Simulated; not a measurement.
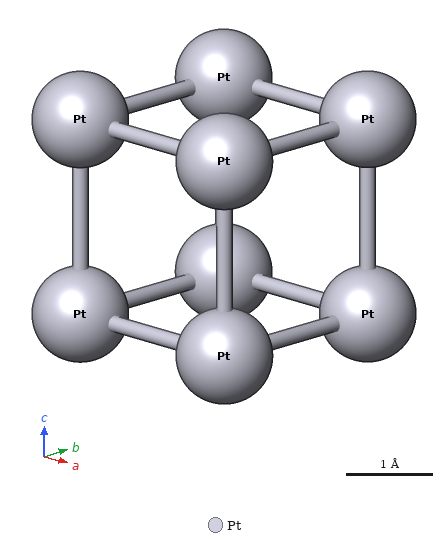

Fig. 1: The structure as given in the input (ball-and-stick view of the cell of the calculation, seen at an oblique angle). An atom can appear more than once, as a periodic image.

# Pt: single-point calculation

- system: Pt (Pm-3m, 1 atom in the cell)
- method: DFT, PBEsol, all-electron datasets made for the crystal

Input file
```yaml
crystal:
  lattice:
    - [2.382070872, 0.0, 0.0]
    - [0.0, 2.382070872, 0.0]
    - [0.0, 0.0, 2.382070872]
  atoms:
    - { symbol: Pt, position: [0.0, 0.0, 0.0] }
kpoints:
  mp_grid: { grid: [15, 15, 15] }
scf:
  max_iter: 80
hamiltonian:
  xc: pbesol
  pseudopotentials: { kind: all_electron, datasets: crystal }
output:
  forces: true
  stress: true
  eigenvalues: true
```

Launched with:
```bash
dft run input.yaml --threads 1 --pin off --max-ram 2048MiB --backend cpu --events-out ev --progress --plain --runs-dir out
```

What the program printed
```
Error: YAML parse error: `scf.occupations.method` is required: fixed only where the cell keeps a band gap throughout the run, explicit beside scf.occupations.values (under evaluate: without them), else a smearing such as fermi_dirac (scf.occupations.width is optional; its entry in the input reference gives the default)
```

Outcome

```csv
quantity,value
outcome,refused by the program
space group (tolerance 0.01 Å),Pm-3m (221)
hardware,"1 thread of Arm Neoverse V1, 112 GiB of memory available, shared host"
```

Diagnosis

The input was spoiled on purpose: no occupation method (`scf.occupations`). The program refused the input: “YAML parse error: `scf.occupations.method` is required: fixed only where the cell keeps a band gap throughout the run, explicit beside scf.occupations.values (under evaluate: without them), else a smearing such as fermi_dirac (scf.occupations.width is optional; its entry in the input reference gives the default)”

Time and hardware: the run behind this lasted 0.03 s of wall time on one thread of Arm Neoverse V1. The machine was shared with other jobs. The program was a development build.
